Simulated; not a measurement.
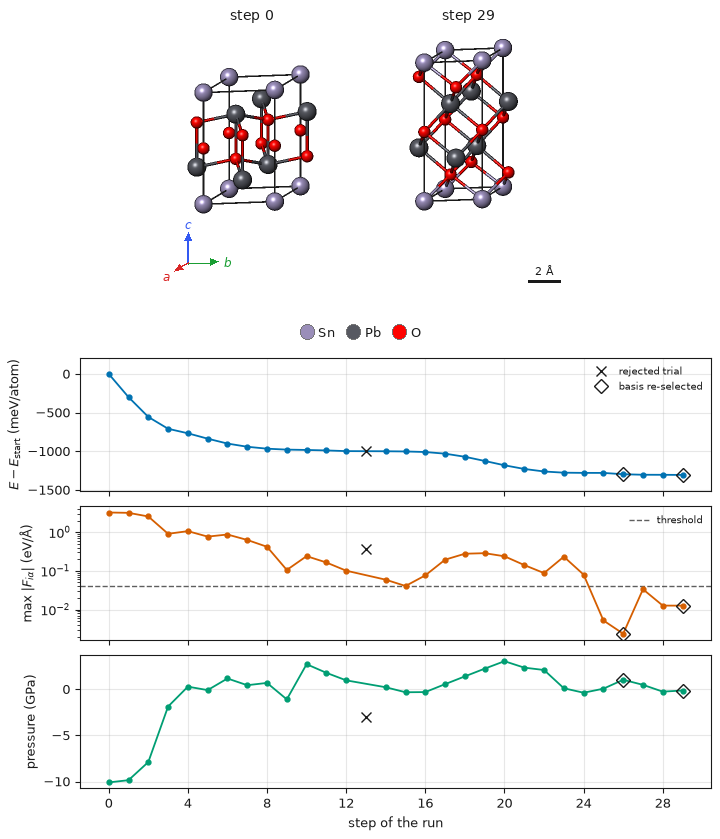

First and last geometry of a relaxation of a crystal of SnPb₂O₃ (a generated structure, set up in P-3m1) (coarse preliminary run), with the history of the run. The picture is a ball-and-stick view of the cell of the calculation, seen slightly off an axis.

All numbers below come from an electronic-structure code, DFT PBE, scalar-relativistic, plane waves, PAW.

The input:
```yaml
crystal:
  lattice:
    - [4.56088595, 0.0, 0.0]
    - [-2.28044298, 3.9498431, 0.0]
    - [0.0, 0.0, 7.23718292]
  atoms:
    - { symbol: Sn, position: [0.0, 0.0, 0.0] }
    - { symbol: Pb, position: [0.33333333, 0.66666667, 0.24792001] }
    - { symbol: Pb, position: [0.66666667, 0.33333333, 0.75207999] }
    - { symbol: O, position: [0.33333333, 0.66666667, 0.648] }
    - { symbol: O, position: [0.66666667, 0.33333333, 0.352] }
    - { symbol: O, position: [0.0, 0.0, 0.5] }
basis:
  ecutwfc: 420
kpoints:
  mp_grid: { grid: [6, 6, 4] }
hamiltonian:
  xc: pbe
scf:
  occupations: { method: gaussian, width: 0.1 }
  lower_state_search: "off"
output:
  forces: true
  stress: true
  eigenvalues: true
relax:
  adjacent_minimum: "off"
  f_tol: 0.04
  max_steps: 70
  cell: { stress_tol: 0.4 }
```

Run as
```bash
dft run input.yaml --threads 1 --pin off --max-ram 2560MiB --backend cpu --events-out ev --progress --plain --runs-dir out
```

> Read the history and describe the run.

It converged. The largest moves relative to the cell, 1.75 Å, are those of O4 and O5. O5 goes along −c. Largest moves by element: O 1.75 Å, Pb 0.75 Å. Sn stays in place. The drawn cell changes as follows: a = b 4.561 → 3.697 Å (−18.9 %), c 7.237 → 8.989 Å (+24.2 %); the volume changes by −18.4 %. Among the contacts that change: Pb2–O4 2.895 → 4.597 Å, Sn1–O4 3.664 → 2.563 Å, Pb2–O6 3.203 → 2.621 Å, Pb2–O5 2.739 → 2.641 Å. The space group stays P-3m1 (No. 164). The energy falls by 1306 meV per atom in 26 accepted moves (29 points after the start). Largest force component: 3.2 eV/Å at the start, 0.013 eV/Å at the end. The pressure goes from −10.10 to −0.14 GPa. The line search rejected the trial step at point 13 of the run, counted from 0. At 2 points the geometry stayed and the basis and grid were re-selected for the new cell (energy shift of 17.1 meV per atom at most each time).

The PBE cell relaxation behind this (6 atoms in its input) took 7.6 min of wall time on one thread of Intel Xeon at 2.5 GHz (Skylake/Cascade Lake), with a peak memory of 0.47 GiB. The host was shared with other jobs. The program was a development build.
